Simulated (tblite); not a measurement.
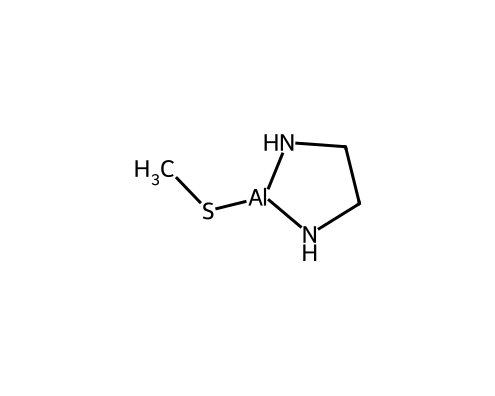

Figure made from data computed with tblite.

Question: Give its SMILES.

Answer: C[S][Al]1[NH]CC[NH]1

Question: Give the formula, hydrogens included.

Answer: C3H9AlN2S.

Question: An optimisation with GFN2-xTB gave a structure of which point group?

Answer: C1. Other conformers may differ.

Timing: the GFN2-xTB harmonic vibrations run behind this (16 atoms in its input) took 0.99 s of wall time on one thread of Arm Neoverse N1, with a peak memory of 0.18 GiB. The host was shared, so the time is rough.
